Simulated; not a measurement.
## AlSiH7O2: nudged elastic band (part 2 of 2)

AlSiH7O2; RKS revPBE/def2-SVP. It belongs to a series of runs on one base structure; here: band between the two ends.

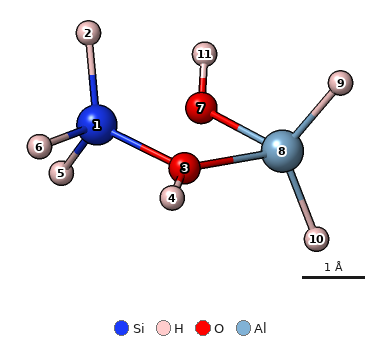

Fig. 1: The starting structure (ball-and-stick view, seen at a tilt; atoms are numbered from 1 in the order of the input). Sticks mark near contacts.

## The last band as extended XYZ, continued
```
11
Properties=species:S:1:pos:R:3:forces:R:3 image=3 energy=-18671.68303
Si    0.1492    0.2399    0.2591   -0.0002   0.0002   0.0004
H    -1.2292    0.4617    1.3382    0.0001  -0.0001  -0.0001
O     1.9452    0.2993   -0.3089   -0.0002  -0.0001   0.0003
H     2.3158   -0.3961   -0.8781    0.0000   0.0001  -0.0003
H    -0.4759    1.0219   -0.8515    0.0000  -0.0001  -0.0001
H    -0.0387   -1.2458    0.2035    0.0001   0.0000   0.0000
O     0.8077    1.0413    1.6640    0.0003   0.0002  -0.0002
Al    2.6560    1.0522    1.3191    0.0000   0.0000   0.0000
H     3.4660   -0.0795    2.1160   -0.0001   0.0000   0.0000
H     3.2304    2.5235    1.0715    0.0001   0.0000   0.0000
H    -0.3946    0.8785    1.8667    0.0000  -0.0002  -0.0002
11
Properties=species:S:1:pos:R:3:forces:R:3 image=4 energy=-18672.88804
Si    0.6377    0.0679   -0.2339   -0.0004   0.0046  -0.0025
H    -2.2013    1.0103    3.0560    0.0022   0.0013   0.0005
O     2.3446    0.3115   -0.6789   -0.0031   0.0045   0.0072
H     2.8687   -0.3617   -1.1507    0.0052  -0.0059  -0.0035
H    -0.2312    0.8138   -1.2009   -0.0005  -0.0016  -0.0011
H     0.3605   -1.4084   -0.2977    0.0022  -0.0006  -0.0007
O     0.8435    0.7549    1.2439    0.0004  -0.0040   0.0015
Al    2.6541    1.0584    1.2384   -0.0039   0.0020  -0.0026
H     3.5632   -0.0467    1.9640   -0.0015  -0.0018  -0.0009
H     3.0972    2.5905    1.1236   -0.0014   0.0005   0.0009
H    -1.5050    1.0064    2.7357    0.0008   0.0010   0.0012
11
Properties=species:S:1:pos:R:3:forces:R:3 image=5 energy=-18672.61590
Si    0.7897    0.1033    0.1220   -0.0127  -0.0200   0.0071
H    -3.0077    0.4929    2.2531   -0.0003   0.0011   0.0037
O     1.8267    0.0959   -1.2269    0.0154   0.0281  -0.0346
H     2.3053   -0.7360   -1.3858   -0.0158  -0.0293   0.0197
H    -0.4273    0.8868   -0.2598    0.0043   0.0023   0.0000
H     0.4373   -1.3096    0.5089   -0.0056   0.0090  -0.0008
O     1.6037    0.8824    1.3535    0.0052  -0.0055  -0.0141
Al    3.2881    1.3469    1.3136    0.0122   0.0060   0.0132
H     4.3901    0.1943    1.1828    0.0038   0.0093  -0.0041
H     3.6430    2.8876    1.5239   -0.0082   0.0001   0.0100
H    -2.4167    0.9524    2.4143    0.0015  -0.0011  -0.0002
11
Properties=species:S:1:pos:R:3:forces:R:3 image=6 energy=-18672.68973
Si    0.7751    0.1856   -0.4683    0.0012   0.0072  -0.0360
H    -2.2051    0.5331    3.0380    0.0005   0.0016   0.0044
O     1.5093   -0.5297   -1.8039   -0.0098  -0.0221   0.0299
H     1.9894   -1.3536   -1.6076    0.0119   0.0162  -0.0104
H    -0.1130    1.2402   -1.0524    0.0088   0.0057   0.0072
H    -0.0089   -0.8298    0.3243   -0.0056   0.0008  -0.0136
O     1.8803    0.8749    0.5716   -0.0146  -0.0317   0.0403
Al    3.0504    1.4550    1.6933    0.0051   0.0210  -0.0164
H     4.3418    0.5536    1.9613   -0.0022   0.0058  -0.0059
H     2.7700    2.8562    2.4033    0.0055  -0.0055   0.0024
H    -1.5572    0.8114    2.7398   -0.0008   0.0009  -0.0018
11
Properties=species:S:1:pos:R:3:forces:R:3 image=7 energy=-18672.69149
Si    0.6627    0.1119   -0.8128   -0.0101   0.0036   0.0085
H    -0.7829    1.0969    3.8634    0.0059  -0.0012  -0.0026
O     2.0306   -0.4206   -1.6449   -0.0060   0.0021  -0.0353
H     2.4382   -1.2337   -1.3000   -0.0074  -0.0146   0.0235
H     0.0040    1.0859   -1.7389    0.0029   0.0029   0.0005
H    -0.2486   -1.0407   -0.4782    0.0010   0.0067   0.0051
O     1.0753    0.8849    0.6102    0.0538   0.0037  -0.0067
Al    2.3225    1.3092    1.7352   -0.0319  -0.0048   0.0053
H     3.3933    0.1872    2.1244    0.0114   0.0085  -0.0037
H     2.3094    2.7830    2.3408   -0.0090  -0.0020   0.0040
H    -0.7726    1.0330    3.1003   -0.0106  -0.0048   0.0014
11
Properties=species:S:1:pos:R:3:forces:R:3 image=8 energy=-18672.88904
Si    0.5605    0.0850   -0.3052   -0.0158  -0.0005   0.0079
H    -1.8740    1.2099    3.4407   -0.0017   0.0013   0.0018
O     2.2619    0.3305   -0.7677    0.0207   0.0011   0.0061
H     2.7660   -0.3182   -1.2931   -0.0029   0.0001  -0.0010
H    -0.3142    0.9090   -1.2008   -0.0003  -0.0004  -0.0016
H     0.2561   -1.3788   -0.4633    0.0020   0.0013  -0.0012
O     0.8071    0.6655    1.2116   -0.0042  -0.0060  -0.0064
Al    2.6222    0.9380    1.1900   -0.0033   0.0111   0.0158
H     3.5226   -0.2287    1.8244    0.0016  -0.0040  -0.0109
H     3.0883    2.4676    1.1780    0.0023  -0.0030  -0.0081
H    -1.2646    1.1172    2.9851    0.0015  -0.0009  -0.0022
```

This output came from the following input.

## Input
```yaml
crystal:
  periodic: [false, false, false]
  atoms:
    - { symbol: Si, position_ang: [-0.021422, 0.065588, 0.113033] }
    - { symbol: H, position_ang: [-0.731357, -0.568197, 1.277422] }
    - { symbol: O, position_ang: [1.790461, -0.036608, 0.044239] }
    - { symbol: H, position_ang: [2.158232, -0.588276, -0.668922] }
    - { symbol: H, position_ang: [-0.676372, 1.252528, -0.525714] }
    - { symbol: H, position_ang: [-0.16324, -1.013012, -0.962407] }
    - { symbol: O, position_ang: [0.736709, 1.454383, 1.547643] }
    - { symbol: Al, position_ang: [2.540554, 1.155314, 1.37401] }
    - { symbol: H, position_ang: [3.175967, 0.322049, 2.59074] }
    - { symbol: H, position_ang: [3.355945, 2.302854, 0.611246] }
    - { symbol: H, position_ang: [0.266523, 1.450281, 2.39821] }
basis:
  gaussian: { orbitals: def2-SVP }
hamiltonian:
  xc: revpbe
neb:
  order_check: false
  images: 7
  f_tol: 0.05
  max_iterations: 60
  final_atoms:
    - { symbol: Si, position_ang: [0.56051354, 0.08501486, -0.3051816] }
    - { symbol: H, position_ang: [-1.87395187, 1.20991201, 3.44067916] }
    - { symbol: O, position_ang: [2.26191151, 0.33047451, -0.76767366] }
    - { symbol: H, position_ang: [2.76601237, -0.31820646, -1.29313409] }
    - { symbol: H, position_ang: [-0.31421575, 0.90902288, -1.20080349] }
    - { symbol: H, position_ang: [0.25608962, -1.37883631, -0.46333823] }
    - { symbol: O, position_ang: [0.80706921, 0.6655326, 1.21155251] }
    - { symbol: Al, position_ang: [2.62224677, 0.93795119, 1.18996301] }
    - { symbol: H, position_ang: [3.5226159, -0.22872289, 1.82437339] }
    - { symbol: H, position_ang: [3.08827272, 2.46761029, 1.17797229] }
    - { symbol: H, position_ang: [-1.26456402, 1.11715132, 2.98509071] }
  initial_path:
    images:
      - { positions_ang: [[-0.021422, 0.065588, 0.113033], [-0.731357, -0.568197, 1.277422], [1.790461, -0.036608, 0.044239], [2.158232, -0.588276, -0.668922], [-0.676372, 1.252528, -0.525714], [-0.16324, -1.013012, -0.962407], [0.736709, 1.454383, 1.547643], [2.540554, 1.155314, 1.37401], [3.175967, 0.322049, 2.59074], [3.355945, 2.302854, 0.611246], [0.266523, 1.450281, 2.39821]] }
      - { positions_ang: [[-0.01256896, 0.04659959, 0.08121514], [-0.56339027, -0.40091547, 1.40577692], [1.74755542, -0.04986852, -0.0930571], [2.09621858, -0.70513357, -0.63932655], [-0.66135514, 1.23136862, -0.54430259], [-0.29489226, -1.06211955, -0.83592634], [0.82103889, 1.48103877, 1.30023963], [2.52606476, 1.24185479, 1.44168929], [3.16895916, 0.2745622, 2.43929597], [3.27988579, 2.43181967, 1.02263437], [0.32448404, 1.30769747, 2.22126126]] }
      - { positions_ang: [[-0.00371591, 0.02761117, 0.04939729], [-0.39542355, -0.23363395, 1.53413183], [1.70464983, -0.06312903, -0.23035319], [2.03420515, -0.82199113, -0.6097311], [-0.64633828, 1.21020924, -0.56289118], [-0.42654452, -1.1112271, -0.70944569], [0.90536878, 1.50769453, 1.05283626], [2.51157553, 1.32839559, 1.50936857], [3.16195132, 0.22707541, 2.28785194], [3.20382658, 2.56078534, 1.43402274], [0.38244507, 1.16511394, 2.04431252]] }
      - { positions_ang: [[0.00513713, 0.00862276, 0.01757943], [-0.22745682, -0.06635242, 1.66248675], [1.66174425, -0.07638955, -0.36764929], [1.97219173, -0.9388487, -0.58013565], [-0.63132142, 1.18904986, -0.58147977], [-0.55819678, -1.16033466, -0.58296503], [0.98969867, 1.5343503, 0.80543289], [2.49708629, 1.41493638, 1.57704786], [3.15494348, 0.17958861, 2.13640791], [3.12776736, 2.68975101, 1.84541111], [0.44040611, 1.02253041, 1.86736378]] }
      - { positions_ang: [[0.01399018, -0.01036566, -0.01423842], [-0.05949009, 0.1009291, 1.79084167], [1.61883866, -0.08965006, -0.50494538], [1.9101783, -1.05570627, -0.55054019], [-0.61630456, 1.16789048, -0.60006836], [-0.68984904, -1.20944221, -0.45648437], [1.07402856, 1.56100606, 0.55802952], [2.48259705, 1.50147717, 1.64472714], [3.14793564, 0.13210182, 1.98496388], [3.05170815, 2.81871668, 2.25679948], [0.49836714, 0.87994688, 1.69041504]] }
      - { positions_ang: [[0.15062102, 0.01347947, -0.08697422], [-0.51310554, 0.37817483, 2.20330104], [1.77960688, 0.01538108, -0.57062745], [2.12413682, -0.87133132, -0.73618867], [-0.54078236, 1.10317358, -0.75025215], [-0.45336437, -1.25179073, -0.45819784], [1.00728872, 1.3371377, 0.72141027], [2.51750948, 1.36059568, 1.53103611], [3.24160571, 0.04189564, 1.94481626], [3.06084929, 2.73094008, 1.98709268], [0.05763435, 0.93924799, 2.01408396]] }
      - { positions_ang: [[0.28725186, 0.0373246, -0.15971001], [-0.96672098, 0.65542056, 2.61576041], [1.94037509, 0.12041222, -0.63630952], [2.33809533, -0.68695637, -0.92183714], [-0.46526015, 1.03845668, -0.90043593], [-0.21687971, -1.29413926, -0.4599113], [0.94054889, 1.11326933, 0.88479101], [2.55242191, 1.21971418, 1.41734508], [3.33527577, -0.04831053, 1.90466863], [3.06999044, 2.64316348, 1.71738588], [-0.38309844, 0.9985491, 2.33775288]] }
      - { positions_ang: [[0.4238827, 0.06116973, -0.2324458], [-1.42033643, 0.93266628, 3.02821979], [2.1011433, 0.22544336, -0.70199159], [2.55205385, -0.50258142, -1.10748561], [-0.38973795, 0.97373978, -1.05061971], [0.01960496, -1.33648778, -0.46162477], [0.87380905, 0.88940096, 1.04817176], [2.58733434, 1.07883269, 1.30365404], [3.42894583, -0.13851671, 1.86452101], [3.07913158, 2.55538689, 1.44767909], [-0.82383123, 1.05785021, 2.6614218]] }
      - { positions_ang: [[0.56051354, 0.08501486, -0.3051816], [-1.87395187, 1.20991201, 3.44067916], [2.26191151, 0.33047451, -0.76767366], [2.76601237, -0.31820646, -1.29313409], [-0.31421575, 0.90902288, -1.20080349], [0.25608962, -1.37883631, -0.46333823], [0.80706921, 0.6655326, 1.21155251], [2.62224677, 0.93795119, 1.18996301], [3.5226159, -0.22872289, 1.82437339], [3.08827272, 2.46761029, 1.17797229], [-1.26456402, 1.11715132, 2.98509071]] }
```

Command:
```bash
dft run input.yaml --threads 2 --pin off --max-ram 3072MiB --backend cpu --events-out ev --progress --plain --runs-dir out
```

## Results in brief

```tsv
quantity	value
outcome	converged
highest image above the start	1.018 eV
highest image above the end	1.206 eV
hardware	2 threads of Arm Neoverse V1, 24 GiB of memory available, shared host
wall time	11 min (CPU time 21 min)
peak memory	0.15 GiB
```

Whether the highest image is a saddle point, and of what order, was not checked.
